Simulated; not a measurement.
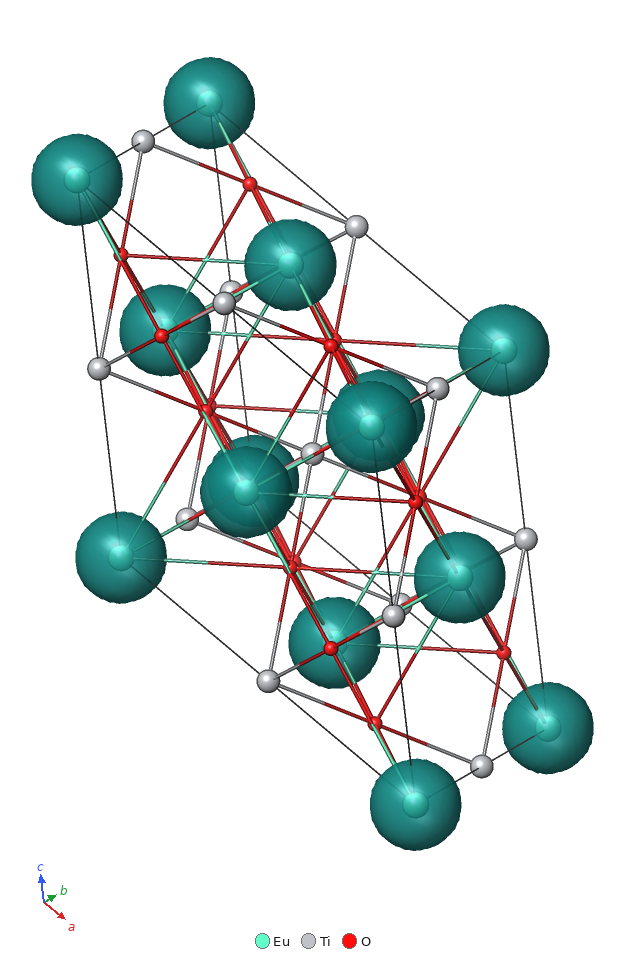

*EuTiO3 (cell charge +1, with a compensating background) (cell with a defect). Isosurface of the magnetisation density (up minus down) at +0.8 e/Å³ (teal), seen slightly off an axis. Sticks mark near contacts.*

Built by placing these elements on a known structure type; Hubbard U of 6 eV on Eu f and 4 eV on Ti d only; spin-polarised.

All numbers below come from an electronic-structure code, DFT PBE+U, scalar-relativistic, plane waves, PAW.

The density is the valence pseudo-density of a PAW calculation; it isn't the true density close to the nuclei.

Which atoms carry the moments, and with what signs?

The spin density sits on Eu: +6.7 μB (×4) in one cell of 20 atoms: parallel moments (a ferromagnetic arrangement) in this solution. The cell of the calculation (20 atoms) carries 27.0 μB of net spin moment.

Time and hardware: the PBE+U relaxation behind this (20 atoms in its input) took 8.3 s (wall time) on 8 threads of Arm Neoverse V2, with a peak memory of 1.5 GiB. The host was shared, and the program was a development build.
